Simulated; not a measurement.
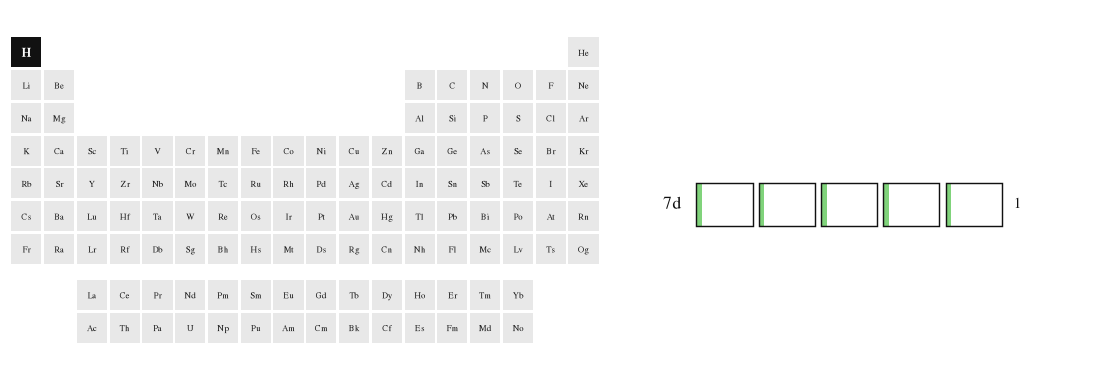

**Figure 1.** Left, the place of hydrogen in the periodic table; right, the outer shells as the input fills them: a box for each of the 2l + 1 orbitals, shaded by the share of the shell that is filled, with the electron count at the right.

Atomic calculation for H

System: H, configuration 7d1.
Method: scalar-relativistic Kohn-Sham, r2SCAN, spin-unpolarised, spherical densities, finite nucleus (a radial solver).

Input:
```
Z 1
configuration 7d1
relativity scalar-relativistic
functional r2scan,r2scan
spin unpolarised
nucleus finite rms 0.8783 fm
c 137.035999084
```

Energies in input and log are in hartree, lengths in bohr (the nuclear radius in fm).

Hardware: 1 CPU thread, shared host.

The program's output:
```
7d      1   1.0000          -0.00724303
Etot -0.011099355212237344
Ekin 0.010443998506255272
Encl -0.020549336760207468
Eh 0.0063588630004996075
Exc -0.007352879958784754
err 0.001273457998995409
it 170
```

Outcome:

- outcome: not converged
- total energy: −0.011099 hartree
- kinetic energy: 0.010444 hartree
- electron–nucleus energy: −0.020549 hartree
- Hartree energy: 0.006359 hartree
- exchange–correlation energy: −0.007353 hartree
- SCF iterations: 170

Diagnosis:

The run did not meet its convergence test in 170 iterations, so its last values are not results. This is an excited configuration.

The run behind this lasted 0.5 s of wall time on one thread (processor not recorded).
